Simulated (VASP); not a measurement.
**Potential calculation of Pt**

The run: potential calculation of Pt (1 atom in the cell). Method and program: Kohn-Sham DFT of a periodic cell, r2SCAN with rVV10, VASP PAW PBE potentials, recommended, no spin polarisation (VASP 6.6.1).

The structure was built on a prototype by a generator; it need not be a known phase. It belongs to a series of runs on one base structure; here: ladder = r2scan-rvv10.

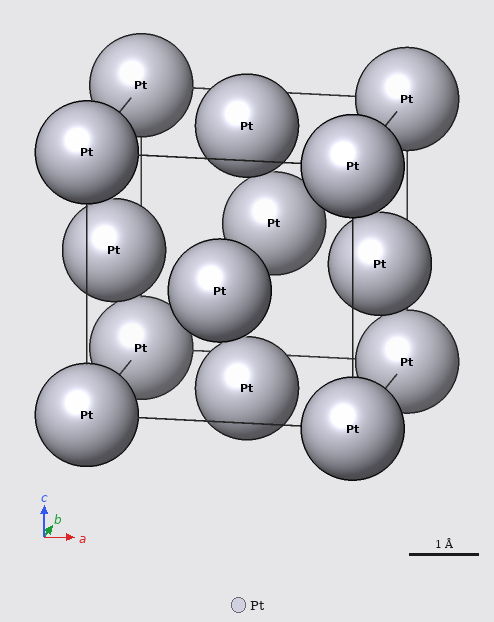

**Figure 1.** The structure (spheres-only view of the cell 4 times as large as that of the calculation, set on its symmetry axes, seen slightly off an axis).

### INCAR
```
  ALGO = Normal
  BPARAM = 11.95
  CPARAM = 0.0093
  EDIFF = 1E-7
  ENCUT = 520
  ISIF = 2
  ISMEAR = 1
  IVDW_NL = 2
  LASPH = True
  LCHARG = True
  LMIXTAU = True
  LREAL = False
  LUSE_VDW = True
  LVHAR = True
  LWAVE = False
  METAGGA = R2SCAN
  NELM = 60
  PREC = Accurate
  SIGMA = 0.1
```

### KPOINTS
```
k-points
0
Gamma
  18 18 18
```

### POSCAR
```
Pt                                      
1.0
    0.0000000000      1.9671800805      1.9671800805
    1.9671800805      0.0000000000      1.9671800805
    1.9671800805      1.9671800805      0.0000000000
  Pt            
     1
Direct
     0.0000000000000000    0.0000000000000000    0.0000000000000000
```

Run on 1 thread of Intel Xeon (Sapphire Rapids), 360 GiB of memory available, shared host.

Launch command:
```bash
cat potpaw_PBE.64/Pt/POTCAR > POTCAR
mpirun -np 1 vasp_std > vasp.out
```

### OSZICAR
```
N       E                     dE             d eps       ncg     rms          rms(c)
DAV:   1    -0.939123605607E+01   -0.93912E+01   -0.56418E+03  3638   0.107E+03
DAV:   2    -0.541926279832E+02   -0.44801E+02   -0.43348E+02  3717   0.194E+02
DAV:   3    -0.546440549968E+02   -0.45143E+00   -0.44228E+00  4223   0.197E+01
DAV:   4    -0.546457266096E+02   -0.16716E-02   -0.16713E-02  4023   0.125E+00
DAV:   5    -0.546457389695E+02   -0.12360E-04   -0.12361E-04  4022   0.987E-02    0.131E+01
DAV:   6    -0.509033094972E+02    0.37424E+01   -0.37442E+00  3594   0.167E+01    0.622E+00
DAV:   7    -0.512230503537E+02   -0.31974E+00   -0.58560E-01  3520   0.440E+00    0.443E+00
DAV:   8    -0.513140232035E+02   -0.90973E-01   -0.29464E-01  3596   0.359E+00    0.812E-01
DAV:   9    -0.513410750000E+02   -0.27052E-01   -0.34766E-02  3623   0.135E+00    0.195E-01
DAV:  10    -0.513439478978E+02   -0.28729E-02   -0.46863E-03  3677   0.504E-01    0.604E-02
DAV:  11    -0.513435748034E+02    0.37309E-03   -0.31702E-04  3677   0.154E-01    0.971E-02
DAV:  12    -0.513442821846E+02   -0.70738E-03   -0.43535E-04  3563   0.132E-01    0.644E-03
DAV:  13    -0.513442866092E+02   -0.44246E-05   -0.25861E-05  3610   0.405E-02    0.876E-03
DAV:  14    -0.513442864287E+02    0.18058E-06   -0.11849E-06  3818   0.985E-03    0.440E-03
DAV:  15    -0.513442900895E+02   -0.36608E-05   -0.33129E-06  3552   0.128E-02    0.328E-04
DAV:  16    -0.513442902768E+02   -0.18735E-06   -0.15244E-07  3711   0.361E-03    0.149E-04
DAV:  17    -0.513442902776E+02   -0.77591E-09   -0.36471E-09  1785   0.561E-04
   1 F= -.51344290E+02 E0= -.51344083E+02  d E =-.622397E-03
```

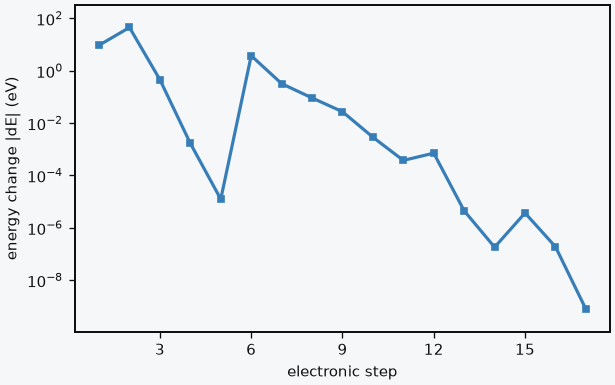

**Figure 2.** Convergence of the self-consistent field: energy change |dE| against the electronic step. It takes 17 electronic steps. The density is held fixed in the first few steps, and dE rises again when its update begins.

### Parts of OUTCAR
```
BPARAM = 11.95
   EDIFF = 1E-7
   ENCUT = 520
   ISIF = 2
   ISMEAR = 1
   IVDW_NL = 2
   LASPH = True
   LREAL = False
   METAGGA = R2SCAN
   NELM = 60
   PREC = Accurate

 ion  position               nearest neighbor table
   1  0.000  0.000  0.000-

  LATTYP: Found a face centered cubic cell.
 ALAT       =     3.9343601610

  Lattice vectors:

 A1 = (   0.0000000000,   1.9671800805,   1.9671800805)
 A2 = (   1.9671800805,   0.0000000000,   1.9671800805)
 A3 = (   1.9671800805,   1.9671800805,   0.0000000000)

Analysis of symmetry for initial positions (statically):
=====================================================================
 Subroutine PRICEL returns:
 Original cell was already a primitive cell.

 Routine SETGRP: Setting up the symmetry group for a
 face centered cubic supercell.

 Subroutine GETGRP returns: Found 48 space group operations
 (whereof 48 operations were pure point group operations)
 out of a pool of 48 trial point group operations.

The static configuration has the point symmetry O_h .

Analysis of symmetry for dynamics (positions and initial velocities):
=====================================================================
 Subroutine PRICEL returns:
 Original cell was already a primitive cell.

 Routine SETGRP: Setting up the symmetry group for a
 face centered cubic supercell.

 Subroutine GETGRP returns: Found 48 space group operations
 (whereof 48 operations were pure point group operations)
 out of a pool of 48 trial point group operations.

The dynamic configuration has the point symmetry O_h .

 Subroutine INISYM returns: Found 48 space group operations
 (whereof 48 operations are pure point group operations),
 and found     1 'primitive' translations

----------------------------------------------------------------------------------------

                                     Primitive cell

  volume of cell :      15.2252

  direct lattice vectors                    reciprocal lattice vectors
     0.000000000  1.967180080  1.967180080    -0.254170935  0.254170935  0.254170935
     1.967180080  0.000000000  1.967180080     0.254170935 -0.254170935  0.254170935
     1.967180080  1.967180080  0.000000000     0.254170935  0.254170935 -0.254170935

  length of vectors
     2.782012749  2.782012749  2.782012749     0.440236973  0.440236973  0.440236973

  position of ions in fractional coordinates (direct lattice)
     0.000000000  0.000000000  0.000000000

  ion indices of the primitive-cell ions
   primitive index   ion index
                 1           1

----------------------------------------------------------------------------------------

 KPOINTS: k-points

Automatic generation of k-mesh.
 Grid dimensions read from file:
 generate k-points for:   18   18   18

 Generating k-lattice:

  Cartesian coordinates                     Fractional coordinates (reciprocal lattice)
    -0.014120607  0.014120607  0.014120607     0.055555556  0.000000000  0.000000000
     0.014120607 -0.014120607  0.014120607     0.000000000  0.055555556  0.000000000
     0.014120607  0.014120607 -0.014120607     0.000000000  0.000000000  0.055555556

  Length of vectors
     0.024457610  0.024457610  0.024457610

  Shift w.r.t. Gamma in fractional coordinates (k-lattice)
     0.000000000  0.000000000  0.000000000

 Subroutine IBZKPT returns following result:
 ===========================================

 Found    195 irreducible k-points:

 Following reciprocal coordinates:
            Coordinates               Weight
  0.000000  0.000000  0.000000      1.000000
  0.055556  0.000000  0.000000      8.000000
  0.111111  0.000000  0.000000      8.000000
  0.166667  0.000000  0.000000      8.000000
  0.222222  0.000000  0.000000      8.000000
  0.277778  0.000000  0.000000      8.000000
  0.333333  0.000000  0.000000      8.000000
  0.388889  0.000000  0.000000      8.000000
  0.444444  0.000000  0.000000      8.000000
  0.500000  0.000000  0.000000      4.000000
  0.055556  0.055556  0.000000      6.000000
  0.111111  0.055556  0.000000     24.000000
  0.166667  0.055556  0.000000     24.000000
  0.222222  0.055556  0.000000     24.000000
  0.277778  0.055556  0.000000     24.000000
  0.333333  0.055556  0.000000     24.000000
  0.388889  0.055556  0.000000     24.000000
  0.444444  0.055556  0.000000     24.000000
  0.500000  0.055556  0.000000     24.000000
 -0.444444  0.055556  0.000000     24.000000
 -0.388889  0.055556  0.000000     24.000000
 -0.333333  0.055556  0.000000     24.000000
 -0.277778  0.055556  0.000000     24.000000
 -0.222222  0.055556  0.000000     24.000000
 [... further k-points ...]
   k-points           NKPTS =    195   k-points in BZ     NKDIM =    195   number of bands    NBANDS=      9
   number of dos      NEDOS =    301   number of ions     NIONS =      1
   total plane-waves  NPLWV =  13824
   dimension x,y,z NGX =    24 NGY =   24 NGZ =   24
   dimension x,y,z NGXF=    48 NGYF=   48 NGZF=   48
   ions per type =               1
   NGX,Y,Z   is equivalent  to a cutoff of  14.34, 14.34, 14.34 a.u.
   NGXF,Y,Z  is equivalent  to a cutoff of  28.68, 28.68, 28.68 a.u.
 SYSTEM =  unknown system
   PREC   = accura    normal or accurate (medium, high low for compatibility)
   ISTART =      0    job   : 0-new  1-cont  2-samecut
   ICHARG =      2    charge: 1-file 2-atom 10-const
   ISPIN  =      1    spin polarized calculation?
   LNONCOLLINEAR =      F non collinear calculations
   LSORBIT =      F    spin-orbit coupling
   LASPH  =      T    aspherical Exc in radial PAW
   ENCUT  =  520.0 eV  38.22 Ry    6.18 a.u.   5.17  5.17  5.17*2*pi/ulx,y,z
   NELM   =     60;   NELMIN=  2; NELMDL= -5     # of ELM steps
   EDIFF  = 0.1E-06   stopping-criterion for ELM
   LREAL  =      F    real-space projection
   EDIFFG = 0.1E-05   stopping-criterion for IOM
   NSW    =      0    number of steps for IOM
   IBRION =     -1    ionic relax: 0-MD 1-quasi-New 2-CG
   NFREE  =      0    steps in history (QN), initial steepest desc. (CG)
   ISIF   =      2    stress and relaxation
   ISYM   =      2    0-nonsym 1-usesym 2-fastsym
   POTIM  = 0.5000    time-step for ionic-motion
   TEBEG  =    0.0;   TEEND  =   0.0 temperature during run
   PSTRESS=    0.0 pullay stress
   NELECT =      10.0000    total number of electrons
   NUPDOWN=      -1.0000    fix difference up-down
   EMIN   =  10.00;   EMAX   =-10.00  energy-range for DOS
   EFERMI =   0.00;   METHOD = LEGACY
   ISMEAR =     1;   SIGMA  =   0.10  broadening in eV -4-tet -1-fermi 0-gaus
   EFERMI_NEDOS =   21; number of points for ismear=-14 and -15
   IALGO  =     38    algorithm
   IMIX   =      4    mixing-type and parameters
     AMIX     =   0.40;   BMIX     =  1.00
     AMIX_MAG =   1.60;   BMIX_MAG =  1.00
  volume/ion in A,a.u.               =      15.23       102.74
  Fermi-wavevector in a.u.,A,eV,Ry     =   1.423052  2.689178 27.552838  2.025076
  Thomas-Fermi vector in A             =   2.543690
   LORBIT       =      0    0 simple, 1 ext, 2 COOP (PROOUT), +10 PAW based schemes
   METAGGA = R2SCAN    functional components
   LHFCALC =     F    Hartree Fock is set to
   AEXX    =    0.0000 exact exchange contribution
   IVDW_NL    =     2    kernel type
   BPARAM     =11.9500
   IVDW    =     0    specifies the selected vdW correction
   LEPSILON=     F    determine dielectric tensor
   LRPA    =     F    only Hartree local field effects (RPA)
 non-spin polarized calculation
 Methfessel and Paxton  Order N= 1 SIGMA  =   0.10
  energy-cutoff  :      520.00
  volume of cell :       15.23
 maximum number of plane-waves:       424
 NGX is ok and might be reduce to    24
   NGX = 11   NGY = 11   NGZ = 11

 number of electron      10.0000000 magnetization

 Free energy of the ion-electron system (eV)
  ---------------------------------------------------
  ext. energy  EPLUGINS =         0.00000000
  ---------------------------------------------------
  free energy    TOTEN  =       -51.34429028 eV

  energy without entropy =      -51.34366788  energy(sigma->0) =      -51.34408281

 E-fermi :  10.8346     XC(G=0): -14.5938     alpha+bet :-16.4568

 val. band max:       10.8327419844   @ k =  -0.2778   0.3889   0.1667
 cond. band min:      10.8451798667   @ k =  -0.3889   0.3889   0.1667
 fundamental gap:      0.0124378823
 Fermi energy:        10.8346398478

 k-point     1 :       0.0000    0.0000    0.0000
  band No.  band energies     occupation
      1       0.4179      2.00000
      2       6.9700      2.00000
      3       6.9700      2.00000
      4       6.9700      2.00000
      5       9.1047      2.00000
      6       9.1047      2.00000
      7      26.3149      0.00000
      8      31.4277      0.00000
      9      31.4277      0.00000

 k-point     2 :       0.0556    0.0000    0.0000
  band No.  band energies     occupation
      1       0.5465      2.00000
      2       6.9129      2.00000
      3       7.0212      2.00000
      4       7.0212      2.00000
      5       9.0766      2.00000
      6       9.0766      2.00000
      7      26.5119      0.00000
      8      30.7569      0.00000
      9      31.6211      0.00000

 k-point     3 :       0.1111    0.0000    0.0000
  band No.  band energies     occupation
      1       0.9205      2.00000
      2       6.7665      2.00000
      3       7.1547      2.00000
      4       7.1547      2.00000
      5       9.0174      2.00000
      6       9.0174      2.00000
      7      27.0456      0.00000
      8      29.3197      0.00000
      9      32.1825      0.00000

 k-point     4 :       0.1667    0.0000    0.0000
  band No.  band energies     occupation
      1       1.4982      2.00000
      2       6.6050      2.00000
      3       7.3021      2.00000
      4       7.3021      2.00000
      5       9.0071      2.00000
      6       9.0071      2.00000
      7      27.5458      0.00000
      8      27.8165      0.00000
      9      33.0507      0.00000

 k-point     5 :       0.2222    0.0000    0.0000
  band No.  band energies     occupation
      1       2.1859      2.00000
      2       6.5568      2.00000
      3       7.3588      2.00000
      4       7.3588      2.00000
      5       9.1592      2.00000
      6       9.1592      2.00000
      7      25.8038      0.00000
      8      28.1290      0.00000
      9      34.0617      0.00000

 [... the levels of 18 k-points are left out ...]

 k-point    24 :      -0.2222    0.0556    0.0000
  band No.  band energies     occupation
      1       2.5209      2.00000
      2       6.4817      2.00000
      3       7.3581      2.00000
      4       7.4255      2.00000
      5       8.9340      2.00000
      6       9.6293      2.00000
      7      25.2323      0.00000
      8      28.2273      0.00000
      9      32.7902      0.00000

 [... further k-points ...]

------------------------ aborting loop because EDIFF is reached ----------------------------------------

  FORCE on cell =-STRESS in cart. coord.  units (eV):
  Direction    XX          YY          ZZ          XY          YZ          ZX
  --------------------------------------------------------------------------------------
  -------------------------------------------------------------------------------------
  Total       -0.0078735     -0.0078735     -0.0078735      0.0000000      0.0000000      0.0000000
  in kB       -0.8285473     -0.8285473     -0.8285473      0.0000000      0.0000000      0.0000000
  external PRESSURE =      -0.8285473 kB  Pullay stress =       0.0000000 kB

 VOLUME and BASIS-vectors are now :
 -----------------------------------------------------------------------------
  energy-cutoff  :      520.00
  volume of cell :       15.23
      direct lattice vectors                 reciprocal lattice vectors
     0.000000000  1.967180080  1.967180080    -0.254170935  0.254170935  0.254170935
     1.967180080  0.000000000  1.967180080     0.254170935 -0.254170935  0.254170935
     1.967180080  1.967180080  0.000000000     0.254170935  0.254170935 -0.254170935

 POSITION                                       TOTAL-FORCE (eV/Angst)
 -----------------------------------------------------------------------------------
      0.00000      0.00000      0.00000         0.000000      0.000000     -0.000000
 -----------------------------------------------------------------------------------
    total drift:                               -0.000000      0.000000     -0.000000

  FREE ENERGIE OF THE ION-ELECTRON SYSTEM (eV)
  ---------------------------------------------------
  free  energy   TOTEN  =       -51.3442902776 eV

  energy  without entropy=      -51.3436678804  energy(sigma->0) =      -51.34408281
```

### CONTCAR
```
Pt
   1.00000000000000
     0.0000000000000000    1.9671800804999999    1.9671800804999999
     1.9671800804999999    0.0000000000000000    1.9671800804999999
     1.9671800804999999    1.9671800804999999    0.0000000000000000
  Pt
     1
Direct
     0.0000000000000000    0.0000000000000000    0.0000000000000000

  0.00000000E+00  0.00000000E+00  0.00000000E+00
```

### Summary

| quantity | value |
| --- | --- |
| outcome | converged |
| space group (tolerance 0.01 Å) | Fm-3m (225) |
| electrons treated | 10 |
| free energy | −51.3443 eV |
| Fermi energy of the self-consistent step | 10.835 eV |
| gap on the k-point mesh | none (metallic) |
| pressure | −0.08 GPa |
| largest force (length of the vector) | under 0.001 eV/Å |
| wall time | 2.1 min |
| peak memory | 0.24 GiB |

Spin–orbit coupling is left out, which matters for Pt.
